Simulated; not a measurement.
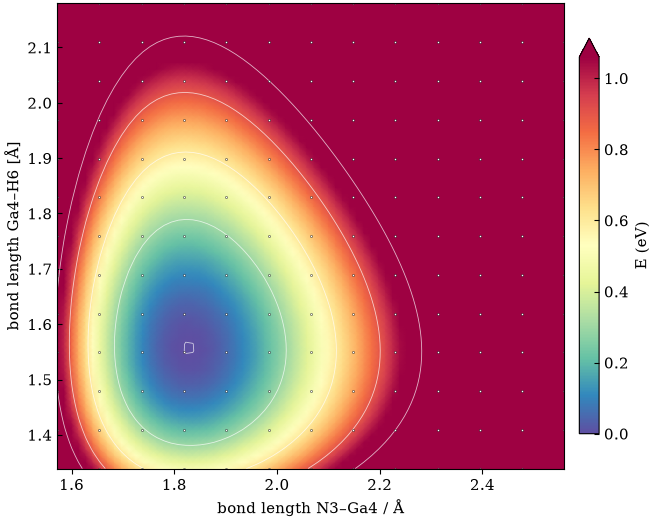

CH₂GaNO, SMILES O=C=[N][GaH2]. The first coordinate is: bond length N3–Ga4; the second: bond length Ga4–H6. Nothing is relaxed (all other coordinates rigid). The scan uses a 13 × 13 grid. Points are written as (first, second). Energies: eV, counted from the lowest grid point. Theory: RKS PBE0-D4/def2-SVP.

Drawn: a smooth colour map with a few white contour lines, dots at the grid points, one colour for all values above the top of the scale. Between grid points the surface is interpolated.

Q: Estimate the position of the minimum and the force constants in these coordinates.

A: The interpolated minimum is at bond length N3–Ga4 ≈ 1.828 Å, bond length Ga4–H6 ≈ 1.557 Å. The curvatures there are about 22 eV/Å² and 15 eV/Å², with a cross term of about 0.4 eV/Å². Round the minimum the two coordinates are nearly uncoupled.

Cost: the run behind this (6 atoms in its input) took 8.4 min of wall time on one thread of Arm Neoverse V2. The host was shared, and the program was a development build.
